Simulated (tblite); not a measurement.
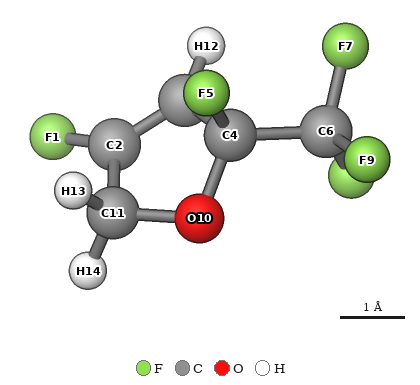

Figure 1. The starting structure (ball-and-stick view, seen at a tilt; atoms are numbered from 1 in the order of the input). Bond lengths as drawn: C–C 1.31 to 1.52 Å, C–F 1.36 to 1.39 Å, C–H 1.10 Å and C–O 1.39 Å.

# Run report: C$_{5}$H$_{3}$F$_{5}$O, geometry relaxation (part 1 of 4)

System: C$_{5}$H$_{3}$F$_{5}$O.
Method: GFN2-xTB geometry optimisation, gas phase (tblite 0.8.0).

## Output
```
step      E/eV     max force
  0   -1086.25338    2.886
  1   -1086.60677    1.637
  2   -1086.72641    1.148
  3   -1086.77824    0.481
  4   -1086.80782    0.405
  5   -1086.82036    0.429
  6   -1086.83702    0.328
  7   -1086.84835    0.290
  8   -1086.85808    0.239
  9   -1086.86553    0.245
 10   -1086.87436    0.260
 11   -1086.88416    0.273
 12   -1086.89544    0.280
 13   -1086.90703    0.238
 14   -1086.91670    0.198
 15   -1086.92353    0.214
 16   -1086.92859    0.170
 17   -1086.93269    0.162
 18   -1086.93691    0.165
 19   -1086.94218    0.213
 20   -1086.94817    0.218
 21   -1086.95376    0.167
 22   -1086.95796    0.150
 23   -1086.96085    0.125
 24   -1086.96328    0.139
 25   -1086.96530    0.136
 26   -1086.96679    0.100
 27   -1086.96795    0.107
 28   -1086.96893    0.112
 29   -1086.96979    0.082
 30   -1086.97052    0.060
 31   -1086.97115    0.069
 32   -1086.97185    0.081
 33   -1086.97265    0.073
 34   -1086.97350    0.056
 35   -1086.97421    0.060
 36   -1086.97488    0.059
 37   -1086.97557    0.061
 38   -1086.97623    0.063
 39   -1086.97678    0.055
 40   -1086.97727    0.053
 41   -1086.97778    0.054
 42   -1086.97832    0.060
 43   -1086.97878    0.050
 44   -1086.97913    0.057
 45   -1086.97940    0.051
 46   -1086.97964    0.032
 47   -1086.97981    0.029
 48   -1086.97990    0.019
 49   -1086.97995    0.015
 50   -1086.98000    0.015
 51   -1086.98005    0.016
 52   -1086.98008    0.014
 53   -1086.98011    0.014
 54   -1086.98014    0.013
 55   -1086.98018    0.015
 56   -1086.98021    0.016
 57   -1086.98024    0.016
 58   -1086.98028    0.017
 59   -1086.98032    0.023
 60   -1086.98038    0.026
 61   -1086.98043    0.020
 62   -1086.98047    0.016
 63   -1086.98051    0.015
 64   -1086.98055    0.020
 65   -1086.98058    0.022
 66   -1086.98062    0.015
 67   -1086.98065    0.014
 68   -1086.98069    0.017
 69   -1086.98073    0.018
 70   -1086.98078    0.020
 71   -1086.98082    0.019
 72   -1086.98088    0.021
 73   -1086.98095    0.024
 74   -1086.98101    0.022
 75   -1086.98106    0.019
 76   -1086.98110    0.020
 77   -1086.98114    0.016
 78   -1086.98117    0.009
```

## Trajectory as extended XYZ (Å, eV, eV/Å), 57 of the 79 frames kept, from step=0 to step=78
```
14
Properties=species:S:1:pos:R:3:forces:R:3 step=0 energy=-1086.25338
F     2.3267    1.8168    0.4887   -1.2670  -1.1780  -0.5590
C     1.3627    0.9167    0.1274    1.1140   0.7580   0.0100
C     0.0539    1.0260    0.1590   -0.8740   2.6900   0.5760
C    -0.5466   -0.2483   -0.3378    1.4090   0.3040   1.4430
F    -0.7686   -0.1850   -1.6741   -0.5190  -0.1470  -0.4150
C    -1.8081   -0.5485    0.4486   -1.3120  -0.4490  -0.3750
F    -2.6617    0.5137    0.2202    0.5170  -1.4630   0.6130
F    -1.5931   -0.6357    1.8118   -0.5440  -0.1360  -2.2470
F    -2.3896   -1.6946   -0.0838    0.4030   1.5910   1.4680
O     0.4797   -1.1409   -0.0569   -0.5220  -1.3230  -0.6300
C     1.6632   -0.4778   -0.3707    1.6720   0.9070   0.7720
H    -0.5113    1.9136    0.4742    0.2090  -0.6740  -0.2840
H     1.8618   -0.4345   -1.4500    0.1260  -0.2980   0.0980
H     2.5304   -0.8221    0.2212   -0.4110  -0.5820  -0.4670
14
Properties=species:S:1:pos:R:3:forces:R:3 step=1 energy=-1086.60677
F     2.3086    1.8000    0.4807   -0.1480  -0.2200  -0.1910
C     1.3786    0.9275    0.1276   -1.4340   0.1610  -0.1170
C     0.0415    1.0644    0.1673    1.6230   0.0350  -0.2140
C    -0.5264   -0.2439   -0.3172    0.5250   0.3570   0.8150
F    -0.7761   -0.1871   -1.6800   -0.2810  -0.0630   0.1700
C    -1.8268   -0.5549    0.4432    0.1000  -0.0150  -0.6120
F    -2.6543    0.4928    0.2290   -0.0860  -0.7180   0.3720
F    -1.6009   -0.6376    1.7797   -0.4480  -0.2360  -1.1890
F    -2.3838   -1.6719   -0.0628   -0.0670   0.6370   0.9470
O     0.4722   -1.1598   -0.0659    0.2910  -0.1230  -0.5880
C     1.6871   -0.4648   -0.3597    0.1760   0.4970   0.2450
H    -0.5083    1.9040    0.4701   -0.5870   0.6310   0.1610
H     1.8636   -0.4388   -1.4486    0.1680  -0.2370   0.2680
H     2.5245   -0.8304    0.2146    0.1680  -0.7070  -0.0670
14
Properties=species:S:1:pos:R:3:forces:R:3 step=3 energy=-1086.77824
F     2.2988    1.7886    0.4716    0.2930   0.2160  -0.0510
C     1.3673    0.9334    0.1233   -0.1440  -0.0120  -0.0600
C     0.0568    1.0852    0.1657   -0.0550   0.0250  -0.0300
C    -0.5050   -0.2334   -0.2896   -0.0100   0.0560  -0.2170
F    -0.7872   -0.1886   -1.6728   -0.1070   0.0920   0.3500
C    -1.8210   -0.5526    0.4216    0.3520   0.1560  -0.1690
F    -2.6599    0.4678    0.2422   -0.3710   0.0440  -0.0150
F    -1.6172   -0.6474    1.7375   -0.0900  -0.2340   0.0600
F    -2.3885   -1.6525   -0.0288   -0.2720  -0.2650   0.1620
O     0.4814   -1.1663   -0.0880    0.2720   0.3220  -0.2310
C     1.6976   -0.4476   -0.3501    0.0880  -0.1970   0.0450
H    -0.5239    1.9178    0.4723   -0.2670   0.2950   0.0170
H     1.8709   -0.4475   -1.4380    0.2470  -0.0840   0.1860
H     2.5292   -0.8573    0.2109    0.0650  -0.4130  -0.0470
14
Properties=species:S:1:pos:R:3:forces:R:3 step=4 energy=-1086.80782
F     2.3036    1.7913    0.4683    0.1340   0.0960  -0.1040
C     1.3667    0.9339    0.1208   -0.0820   0.1900   0.0640
C     0.0532    1.0917    0.1652    0.1540   0.0630   0.0180
C    -0.5007   -0.2301   -0.2894   -0.0280   0.1080  -0.2580
F    -0.7923   -0.1865   -1.6623   -0.1130   0.1270   0.0790
C    -1.8099   -0.5476    0.4126   -0.3370  -0.1550   0.1620
F    -2.6708    0.4640    0.2446   -0.0990  -0.0440  -0.0750
F    -1.6230   -0.6554    1.7304    0.0350  -0.1360   0.0910
F    -2.3967   -1.6558   -0.0178   -0.0380  -0.0410   0.0620
O     0.4903   -1.1596   -0.0985    0.0060   0.0750  -0.0490
C     1.7015   -0.4488   -0.3472    0.1970  -0.0660   0.0450
H    -0.5332    1.9272    0.4729   -0.1240   0.1220  -0.0530
H     1.8786   -0.4515   -1.4309    0.2950  -0.0380   0.0510
H     2.5320   -0.8733    0.2092    0.0000  -0.3020  -0.0320
14
Properties=species:S:1:pos:R:3:forces:R:3 step=6 energy=-1086.83702
F     2.3149    1.7992    0.4578    0.0220   0.0620  -0.0970
C     1.3688    0.9435    0.1219    0.0840   0.0300   0.0690
C     0.0538    1.1049    0.1659    0.1080   0.0350   0.0020
C    -0.5001   -0.2204   -0.2983   -0.1480   0.0330   0.1670
F    -0.8053   -0.1759   -1.6511   -0.1270   0.1590  -0.2570
C    -1.8169   -0.5510    0.4130   -0.1940  -0.1220   0.1530
F    -2.6871    0.4560    0.2432    0.0360  -0.0930  -0.0180
F    -1.6267   -0.6713    1.7282    0.0620  -0.0020   0.1270
F    -2.4076   -1.6621   -0.0034    0.0270  -0.0460  -0.0840
O     0.4978   -1.1501   -0.1123   -0.2020  -0.0050   0.0180
C     1.7147   -0.4490   -0.3415    0.0390   0.0990   0.0460
H    -0.5484    1.9418    0.4688    0.0970  -0.0940  -0.1370
H     1.9060   -0.4575   -1.4211    0.2830   0.0390  -0.0230
H     2.5355   -0.9086    0.2068   -0.0880  -0.0940   0.0330
14
Properties=species:S:1:pos:R:3:forces:R:3 step=7 energy=-1086.84835
F     2.3213    1.8048    0.4510   -0.0220   0.0480  -0.0850
C     1.3718    0.9485    0.1241    0.1260  -0.0690   0.0350
C     0.0563    1.1108    0.1661    0.0280  -0.0200  -0.0160
C    -0.5039   -0.2154   -0.2999   -0.1000   0.0060   0.2380
F    -0.8140   -0.1672   -1.6514   -0.1190   0.1580  -0.2120
C    -1.8241   -0.5553    0.4169   -0.0060  -0.0540   0.0600
F    -2.6942    0.4510    0.2417    0.0380  -0.1110   0.0480
F    -1.6267   -0.6787    1.7314    0.0210   0.0400   0.0810
F    -2.4123   -1.6670    0.0006    0.0420  -0.0430  -0.0900
O     0.4969   -1.1451   -0.1179   -0.1860   0.0210  -0.0140
C     1.7210   -0.4475   -0.3381   -0.0740   0.0750   0.0210
H    -0.5532    1.9467    0.4639    0.1650  -0.1260  -0.1470
H     1.9252   -0.4593   -1.4170    0.2250   0.0700   0.0160
H     2.5352   -0.9270    0.2066   -0.1380   0.0060   0.0650
14
Properties=species:S:1:pos:R:3:forces:R:3 step=8 energy=-1086.85808
F     2.3271    1.8113    0.4432   -0.0650   0.0170  -0.0770
C     1.3760    0.9516    0.1268    0.1040  -0.1150  -0.0040
C     0.0596    1.1146    0.1659   -0.0150  -0.0830  -0.0270
C    -0.5091   -0.2106   -0.2982   -0.0220   0.0020   0.1550
F    -0.8240   -0.1560   -1.6547   -0.0980   0.1440  -0.0410
C    -1.8308   -0.5603    0.4219    0.1500   0.0070  -0.0330
F    -2.7001    0.4447    0.2412    0.0110  -0.1100   0.1110
F    -1.6263   -0.6846    1.7365   -0.0320   0.0550   0.0060
F    -2.4156   -1.6725    0.0021    0.0680  -0.0240  -0.0570
O     0.4928   -1.1395   -0.1233   -0.1020   0.0240  -0.0670
C     1.7252   -0.4458   -0.3350   -0.1380   0.0030  -0.0070
H    -0.5544    1.9490    0.4566    0.1800  -0.0880  -0.1300
H     1.9469   -0.4593   -1.4128    0.1380   0.0870   0.0720
H     2.5320   -0.9431    0.2077   -0.1780   0.0800   0.0980
14
Properties=species:S:1:pos:R:3:forces:R:3 step=10 energy=-1086.87436
F     2.3318    1.8217    0.4266   -0.0690  -0.0390  -0.0590
C     1.3847    0.9504    0.1304   -0.0650  -0.0760  -0.0630
C     0.0667    1.1140    0.1642   -0.0040  -0.0940   0.0000
C    -0.5174   -0.2029   -0.2914    0.0790   0.0040  -0.1450
F    -0.8450   -0.1300   -1.6590   -0.0590   0.0980   0.2340
C    -1.8341   -0.5683    0.4285    0.1550   0.0540  -0.0740
F    -2.7084    0.4289    0.2476   -0.0600  -0.0290   0.1320
F    -1.6273   -0.6902    1.7444   -0.0500   0.0130  -0.0700
F    -2.4143   -1.6814    0.0008    0.1400   0.0000   0.0110
O     0.4816   -1.1311   -0.1358    0.0880  -0.0630  -0.1610
C     1.7243   -0.4452   -0.3309   -0.0680  -0.1120  -0.0250
H    -0.5451    1.9486    0.4378    0.0910   0.0910  -0.0500
H     1.9871   -0.4536   -1.4018   -0.0260   0.0650   0.0990
H     2.5150   -0.9614    0.2165   -0.1510   0.0880   0.1710
14
Properties=species:S:1:pos:R:3:forces:R:3 step=11 energy=-1086.88416
F     2.3318    1.8267    0.4144   -0.0450  -0.0700  -0.0450
C     1.3888    0.9470    0.1309   -0.1400  -0.0200  -0.0750
C     0.0711    1.1114    0.1632   -0.0010  -0.0420   0.0280
C    -0.5205   -0.1982   -0.2891    0.0810  -0.0120  -0.2480
F    -0.8599   -0.1109   -1.6568   -0.0450   0.0670   0.2610
C    -1.8319   -0.5720    0.4305    0.0470   0.0510  -0.0340
F    -2.7143    0.4177    0.2557   -0.0760   0.0350   0.0920
F    -1.6293   -0.6926    1.7470   -0.0060  -0.0240  -0.0590
F    -2.4090   -1.6865    0.0000    0.1780  -0.0050   0.0200
O     0.4758   -1.1283   -0.1479    0.1350  -0.1130  -0.1990
C     1.7215   -0.4471   -0.3289    0.0280  -0.1290  -0.0180
H    -0.5356    1.9496    0.4242    0.0240   0.1840  -0.0030
H     2.0114   -0.4479   -1.3925   -0.0940   0.0280   0.0650
H     2.4994   -0.9694    0.2270   -0.0870   0.0500   0.2140
14
Properties=species:S:1:pos:R:3:forces:R:3 step=13 energy=-1086.90703
F     2.3299    1.8340    0.3811    0.0240  -0.1190  -0.0020
C     1.3936    0.9381    0.1278   -0.1380   0.0560  -0.0500
C     0.0789    1.1069    0.1631   -0.0550   0.0970   0.0540
C    -0.5249   -0.1878   -0.2937   -0.0210  -0.0320  -0.1320
F    -0.9010   -0.0594   -1.6399   -0.0400   0.0030   0.0110
C    -1.8253   -0.5779    0.4341   -0.1560   0.0050   0.0790
F    -2.7338    0.3915    0.2803   -0.0170   0.0990  -0.0360
F    -1.6332   -0.7016    1.7500    0.1430  -0.0700   0.0330
F    -2.3854   -1.7002   -0.0003    0.1810  -0.0360  -0.0190
O     0.4681   -1.1284   -0.1920    0.0380  -0.0770  -0.2170
C     1.7188   -0.4564   -0.3237    0.1620  -0.0360   0.0340
H    -0.5117    1.9641    0.3903   -0.0470   0.2090   0.0570
H     2.0673   -0.4338   -1.3665   -0.1280  -0.0870  -0.0420
H     2.4580   -0.9895    0.2670    0.0550  -0.0130   0.2310
14
Properties=species:S:1:pos:R:3:forces:R:3 step=14 energy=-1086.91670
F     2.3295    1.8342    0.3650    0.0470  -0.1200   0.0220
C     1.3930    0.9347    0.1246   -0.0720   0.0430  -0.0240
C     0.0801    1.1074    0.1644   -0.0810   0.1130   0.0270
C    -0.5271   -0.1836   -0.2990   -0.0670   0.0000   0.0250
F    -0.9219   -0.0347   -1.6306   -0.0520  -0.0150  -0.1490
C    -1.8245   -0.5798    0.4370   -0.1240  -0.0200   0.0820
F    -2.7441    0.3815    0.2916    0.0360   0.0630  -0.0690
F    -1.6317   -0.7080    1.7517    0.1790  -0.0610   0.0590
F    -2.3697   -1.7078   -0.0004    0.1250  -0.0430  -0.0350
O     0.4661   -1.1302   -0.2195   -0.0450   0.0190  -0.1760
C     1.7211   -0.4618   -0.3204    0.1090   0.0280   0.0610
H    -0.5018    1.9770    0.3756   -0.0370   0.1280   0.0610
H     2.0905   -0.4295   -1.3546   -0.0870  -0.1390  -0.0560
H     2.4397   -0.9998    0.2924    0.0690   0.0060   0.1720
14
Properties=species:S:1:pos:R:3:forces:R:3 step=15 energy=-1086.92353
F     2.3300    1.8317    0.3547    0.0570  -0.1010   0.0400
C     1.3909    0.9330    0.1217   -0.0120   0.0150  -0.0020
C     0.0790    1.1095    0.1657   -0.0720   0.0880  -0.0130
C    -0.5296   -0.1807   -0.3029   -0.0790   0.0470   0.0980
F    -0.9369   -0.0184   -1.6264   -0.0590  -0.0230  -0.2040
C    -1.8254   -0.5812    0.4401   -0.0200  -0.0330   0.0450
F    -2.7505    0.3761    0.2981    0.0680   0.0030  -0.0600
F    -1.6273   -0.7134    1.7537    0.1640  -0.0410   0.0470
F    -2.3563   -1.7139   -0.0011    0.0550  -0.0390  -0.0280
O     0.4645   -1.1310   -0.2421   -0.0930   0.1000  -0.1030
C     1.7244   -0.4654   -0.3171    0.0030   0.0630   0.0590
H    -0.4956    1.9886    0.3671   -0.0210   0.0430   0.0560
H     2.1038   -0.4293   -1.3474   -0.0330  -0.1650  -0.0300
H     2.4285   -1.0060    0.3135    0.0410   0.0430   0.0950
14
Properties=species:S:1:pos:R:3:forces:R:3 step=17 energy=-1086.93269
F     2.3332    1.8218    0.3499    0.0480  -0.0370   0.0600
C     1.3856    0.9322    0.1181    0.0350  -0.0020   0.0120
C     0.0739    1.1152    0.1661    0.0040   0.0280  -0.0630
C    -0.5352   -0.1757   -0.3055   -0.0280   0.1020  -0.0230
F    -0.9520   -0.0073   -1.6313   -0.0540  -0.0100  -0.0620
C    -1.8258   -0.5833    0.4445    0.1390  -0.0220  -0.0480
F    -2.7515    0.3732    0.3008    0.0520  -0.0910   0.0200
F    -1.6131   -0.7199    1.7572    0.0740  -0.0070  -0.0390
F    -2.3393   -1.7209   -0.0036   -0.0330  -0.0120   0.0280
O     0.4593   -1.1271   -0.2675   -0.0840   0.1090   0.0570
C     1.7263   -0.4667   -0.3120   -0.1300   0.0310  -0.0120
H    -0.4918    2.0028    0.3651   -0.0100  -0.0410   0.0400
H     2.1086   -0.4398   -1.3429    0.0500  -0.1420   0.0600
H     2.4209   -1.0048    0.3389   -0.0630   0.0940  -0.0290
14
Properties=species:S:1:pos:R:3:forces:R:3 step=18 energy=-1086.93691
F     2.3363    1.8158    0.3503    0.0380  -0.0080   0.0680
C     1.3837    0.9324    0.1171    0.0260   0.0120   0.0000
C     0.0718    1.1188    0.1645    0.0420   0.0180  -0.0720
C    -0.5387   -0.1708   -0.3071    0.0120   0.0840  -0.1250
F    -0.9593   -0.0040   -1.6365   -0.0440   0.0070   0.0400
C    -1.8231   -0.5852    0.4456    0.1330  -0.0070  -0.0730
F    -2.7495    0.3702    0.3016    0.0140  -0.1000   0.0610
F    -1.6038   -0.7228    1.7580    0.0430   0.0020  -0.0800
F    -2.3329   -1.7240   -0.0042   -0.0370   0.0020   0.0530
O     0.4543   -1.1223   -0.2762   -0.0400   0.0580   0.1090
C     1.7240   -0.4661   -0.3099   -0.1210  -0.0150  -0.0460
H    -0.4910    2.0077    0.3662   -0.0140  -0.0420   0.0350
H     2.1107   -0.4493   -1.3402    0.0640  -0.1090   0.0920
H     2.4169   -1.0009    0.3487   -0.1160   0.0990  -0.0640
14
Properties=species:S:1:pos:R:3:forces:R:3 step=20 energy=-1086.94817
F     2.3475    1.8008    0.3482    0.0100   0.0350   0.0910
C     1.3816    0.9330    0.1130   -0.0110   0.0530  -0.0640
C     0.0704    1.1319    0.1555    0.0850   0.0140  -0.0820
C    -0.5492   -0.1501   -0.3198    0.0590  -0.0210  -0.2090
F    -0.9929    0.0186   -1.6461    0.0110   0.0360   0.1590
C    -1.8096   -0.5924    0.4460   -0.0280   0.0310  -0.0560
F    -2.7492    0.3492    0.3131   -0.1020  -0.0370   0.1100
F    -1.5747   -0.7340    1.7559    0.0510   0.0160  -0.1060
F    -2.3117   -1.7362   -0.0021    0.0090   0.0120   0.0530
O     0.4362   -1.1058   -0.3046    0.0840  -0.0720   0.1180
C     1.7123   -0.4668   -0.3051   -0.0020  -0.0680  -0.0660
H    -0.4851    2.0226    0.3637   -0.0310  -0.0110   0.0290
H     2.1353   -0.4799   -1.3209    0.0340  -0.0270   0.0880
H     2.3886   -0.9914    0.3811   -0.1700   0.0400  -0.0660
14
Properties=species:S:1:pos:R:3:forces:R:3 step=21 energy=-1086.95376
F     2.3539    1.7943    0.3458   -0.0020   0.0380   0.0970
C     1.3818    0.9337    0.1088   -0.0140   0.0560  -0.0900
C     0.0718    1.1397    0.1484    0.0640   0.0070  -0.0830
C    -0.5542   -0.1380   -0.3308    0.0390  -0.0630  -0.1190
F    -1.0156    0.0373   -1.6466    0.0460   0.0320   0.1100
C    -1.8021   -0.5961    0.4450   -0.1100   0.0410  -0.0180
F    -2.7538    0.3336    0.3246   -0.1330   0.0060   0.1010
F    -1.5579   -0.7410    1.7522    0.0880   0.0260  -0.0740
F    -2.2982   -1.7442    0.0007    0.0310   0.0050   0.0180
O     0.4273   -1.0980   -0.3220    0.0970  -0.0880   0.0610
C     1.7057   -0.4690   -0.3032    0.0580  -0.0350  -0.0420
H    -0.4806    2.0318    0.3594   -0.0290  -0.0080   0.0220
H     2.1563   -0.4962   -1.3055    0.0060  -0.0010   0.0430
H     2.3650   -0.9884    0.4010   -0.1410  -0.0150  -0.0260
14
Properties=species:S:1:pos:R:3:forces:R:3 step=22 energy=-1086.95796
F     2.3588    1.7901    0.3441   -0.0130   0.0310   0.0930
C     1.3825    0.9347    0.1036    0.0000   0.0450  -0.0900
C     0.0738    1.1461    0.1412    0.0220  -0.0020  -0.0750
C    -0.5578   -0.1292   -0.3411    0.0060  -0.0690   0.0090
F    -1.0346    0.0550   -1.6445    0.0680   0.0130   0.0110
C    -1.7976   -0.5984    0.4439   -0.1260   0.0370   0.0140
F    -2.7610    0.3202    0.3368   -0.1260   0.0230   0.0790
F    -1.5430   -0.7465    1.7481    0.1160   0.0370  -0.0280
F    -2.2859   -1.7512    0.0033    0.0320   0.0020  -0.0190
O     0.4217   -1.0933   -0.3372    0.0590  -0.0530  -0.0030
C     1.7013   -0.4714   -0.3021    0.0740   0.0130  -0.0080
H    -0.4764    2.0396    0.3548   -0.0170  -0.0250   0.0100
H     2.1756   -0.5087   -1.2913   -0.0090   0.0050  -0.0090
H     2.3420   -0.9876    0.4184   -0.0860  -0.0580   0.0170
14
Properties=species:S:1:pos:R:3:forces:R:3 step=24 energy=-1086.96328
F     2.3641    1.7856    0.3473   -0.0370   0.0200   0.0570
C     1.3839    0.9379    0.0917    0.0250   0.0050  -0.0290
C     0.0765    1.1539    0.1275   -0.0320  -0.0170  -0.0180
C    -0.5627   -0.1204   -0.3532   -0.0310   0.0030   0.0990
F    -1.0561    0.0789   -1.6426    0.0740  -0.0340  -0.1130
C    -1.7963   -0.5993    0.4431   -0.0140   0.0180   0.0310
F    -2.7770    0.3031    0.3577   -0.0540  -0.0090   0.0490
F    -1.5160   -0.7513    1.7413    0.0900   0.0470   0.0240
F    -2.2675   -1.7604    0.0051   -0.0080   0.0190  -0.0350
O     0.4163   -1.0886   -0.3589   -0.0310   0.0410  -0.0630
C     1.6981   -0.4735   -0.3010    0.0190   0.0390   0.0220
H    -0.4712    2.0483    0.3491   -0.0010  -0.0510  -0.0200
H     2.2003   -0.5256   -1.2732   -0.0070   0.0000  -0.0580
H     2.3068   -0.9891    0.4439    0.0080  -0.0800   0.0530
```

The GFN2-xTB geometry optimisation behind this (14 atoms in its input) took 0.45 s on 2 threads of AMD EPYC 7B13, with a peak memory of 0.18 GiB. The host was shared with other jobs.
